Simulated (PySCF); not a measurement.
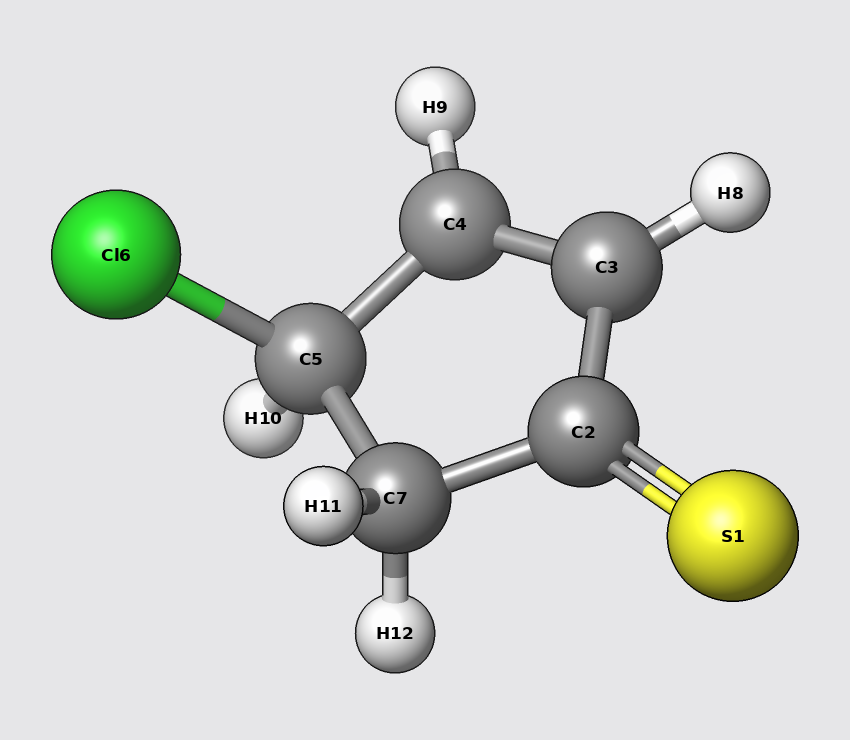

Charge +1, doublet. The geometry was computed by an optimisation with GFN2-xTB. No frequency run is at hand to confirm it as a minimum. Properties computed with UKS B3LYP, pcH-1 on C Cl H S, non-relativistic (PySCF 2.14.0).

Give the isotropic hyperfine couplings (Fermi-contact term alone) of S1, C2, C3, C4, C5, Cl6, C7, H8, H9, H10, H11, H12.

```json
{"atom": "S1", "isotope": "33S", "a_iso (MHz)": "21.0"}
{"atom": "C2", "isotope": "13C", "a_iso (MHz)": "−27.9"}
{"atom": "C3", "isotope": "13C", "a_iso (MHz)": "35.5"}
{"atom": "C4", "isotope": "13C", "a_iso (MHz)": "−3.6"}
{"atom": "C5", "isotope": "13C", "a_iso (MHz)": "0.6"}
{"atom": "Cl6", "isotope": "35Cl", "a_iso (MHz)": "−0.2"}
{"atom": "C7", "isotope": "13C", "a_iso (MHz)": "20.0"}
{"atom": "H8", "isotope": "1H", "a_iso (MHz)": "−3.0"}
{"atom": "H9", "isotope": "1H", "a_iso (MHz)": "9.9"}
{"atom": "H10", "isotope": "1H", "a_iso (MHz)": "3.6"}
{"atom": "H11", "isotope": "1H", "a_iso (MHz)": "−8.1"}
{"atom": "H12", "isotope": "1H", "a_iso (MHz)": "−7.8"}
```

The run warned: orbitally degenerate or nearly so: second-order g, spin-orbit hyperfine and D do not apply.

The PySCF run behind this (12 atoms in its input) took 1.9 min of wall time on one thread of Intel Xeon at 2.5 GHz, with a peak memory of 0.89 GiB. The host was shared, so the time is rough.
